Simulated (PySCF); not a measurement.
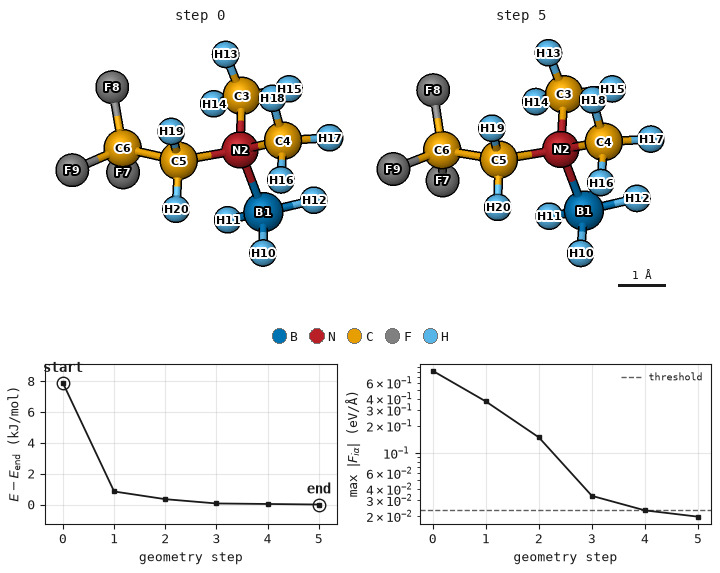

First and last geometry of a relaxation of C$_{4}$H$_{11}$BF$_{3}$N, with the history of the run. Style: ball-and-stick. Shown at a tilt.

The start comes from GFN2-xTB.

These are results of PySCF 2.14.0, density-fitted response routines, PBE0-D3(BJ)/def2-SVP geometry optimisation, gas phase, not measurements. 

### Read the history and describe the run.

It converged. Over 5 geometry steps the energy falls by 7.88 kJ/mol. The largest force component goes from 0.81 to 0.02 eV/Å. The atom that moves furthest after the best rigid fit is F7 (0.19 Å). Largest moves by element: F 0.19 Å, H 0.12 Å, C 0.05 Å, B 0.04 Å, N 0.02 Å. Near-neighbour distances that change, for instance: B1–H12 1.188 → 1.225 Å, B1–H10 1.192 → 1.226 Å, B1–H11 1.184 → 1.216 Å, N2–C3 1.461 → 1.476 Å. The run took about 4 core-minutes on a shared host.
